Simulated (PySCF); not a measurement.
Input file:

```
{"job": {"kind": "uv", "xc": "PBE0", "basis": "def2-SVPD", "nstates": 8, "ntriplets": 3}, "charge": 0, "multiplicity": 1}
N      2.936998     0.349701    -0.216552
B      2.003357    -0.436758     0.434925
B      0.432417    -0.636596    -0.104760
Cl     0.013129    -1.968756    -1.131143
C     -0.744968     0.302750     0.298798
C     -1.889418     0.583539    -0.662949
C     -2.143643    -0.246477     0.536264
H      2.752792     0.850183    -1.070476
H      3.884248     0.478957     0.100736
H      2.384661    -0.962653     1.420676
H     -0.496302     1.145020     0.937986
H     -2.276930     1.591095    -0.696151
H     -1.860971     0.091828    -1.623847
H     -2.289885    -1.307520     0.400586
H     -2.709898     0.173676     1.353995
```

Launched as:

```sh
OMP_NUM_THREADS=1 python probes_run.py task.json out
```

Geometry: GFN2-xTB.

Theory: PBE0/def2-SVPD, SCF density, gas phase (PySCF 2.14.0).

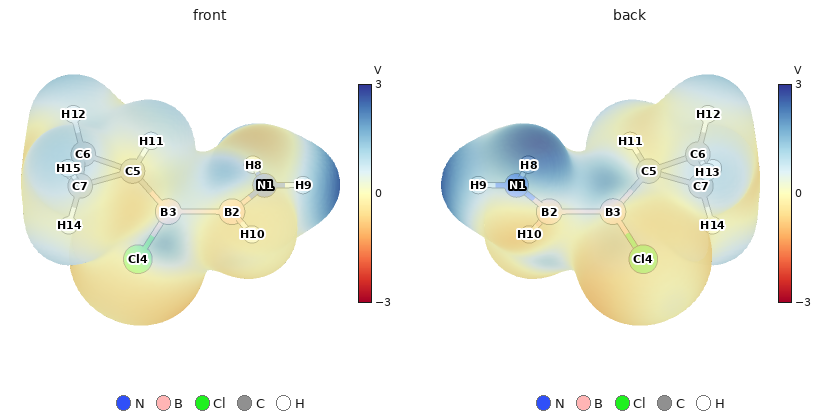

C$_{3}$H$_{8}$B$_{2}$ClN (SMILES NBB(Cl)C1CC1). The electrostatic potential painted on the density surface at 0.004 e/bohr³, seen from the front and from behind; the colour scale runs from red (negative) to blue (positive).

### Describe the electrostatic potential map.

The most negative region (about −0.8 V) lies over Cl4, the most positive (about +2.5 V) over H8 and H9.

### How polar is the molecule by this calculation?

Its dipole moment is 2.35 D.

Timing: the TDDFT PBE0/def2-SVPD run behind this (15 atoms in its input) needed 74 s on one thread of Arm Neoverse N1, with a peak memory of 0.82 GiB. The host was shared with other jobs, which can slow a run.
